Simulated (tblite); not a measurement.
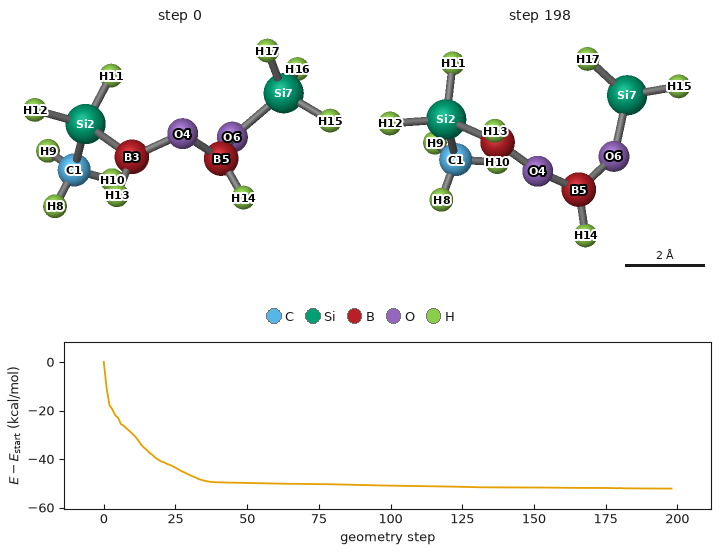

First and last geometry of a relaxation of CH10B2O2Si2, with the history of the run. Style: ball-and-stick. Shown from a free direction.

These are results of GFN2-xTB geometry optimisation, gas phase in tblite, not measurements. 

What do the curves and the structures tell?

Answer. It converged. H13 moves most after the best rigid fit: 1.89 Å. Largest moves by element: H 1.89 Å, O 1.06 Å, B 0.82 Å, C 0.60 Å, Si 0.42 Å. Among the contacts that change: B3–O4 1.452 → 1.308 Å, O4–B5 1.450 → 1.316 Å, B5–O6 1.459 → 1.345 Å, O6–Si7 1.725 → 1.616 Å. Bond angles that change, for instance: B3–O4–B5 106.6° → 162.4°, B5–O6–Si7 105.5° → 144.9°, B3–Si2–H12 109.6° → 116.3°. Among other motions, groups turn about Si2–B3 by about 105°, B5–O6 by about 95°, O6–Si7 by about 65°. Over 198 geometry steps the energy falls by 52.2 kcal/mol. The run took 2.6 s on 1 thread of Arm Neoverse N1, with other jobs on the host.
